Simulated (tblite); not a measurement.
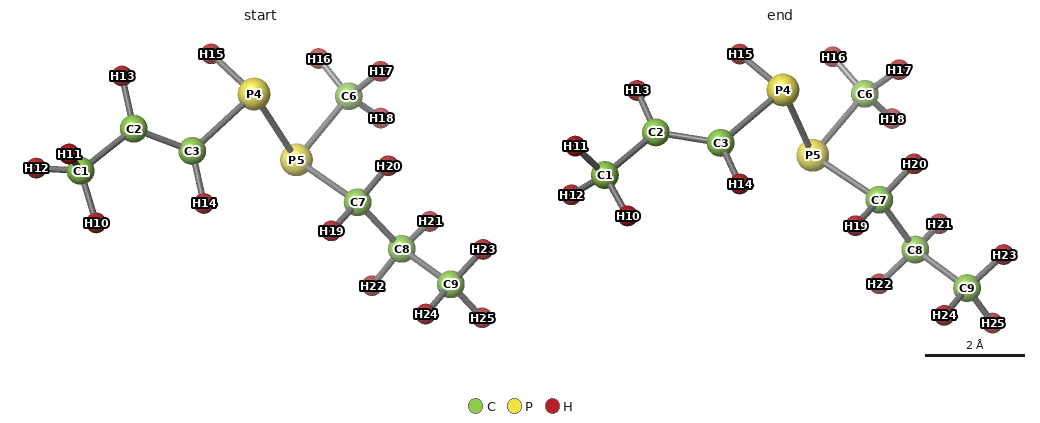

The structure of C$_{7}$H$_{16}$P$_{2}$ before (left) and after (right) a relaxation, at one scale.

Style: ball-and-stick. Shown at a tilt.

All numbers below come from GFN2-xTB geometry optimisation, gas phase (tblite). 

Summarise the run.

Answer. H14 moves most after the best rigid fit: 0.89 Å. By element the largest moves are H 0.89 Å, C 0.34 Å, P 0.31 Å. Among the contacts that change: P4–P5 2.267 → 2.192 Å, C3–P4 1.845 → 1.809 Å, P5–C7 1.846 → 1.867 Å, P5–C6 1.836 → 1.855 Å. Among the angles between lasting bonds that change: P5–P4–H15 100.8° → 92.8°, P4–C3–H14 119.6° → 114.8°, C2–C3–P4 120.6° → 124.9°. Groups turn about C3–P4 by about 30°. The energy falls by 0.180 eV in 123 geometry steps.
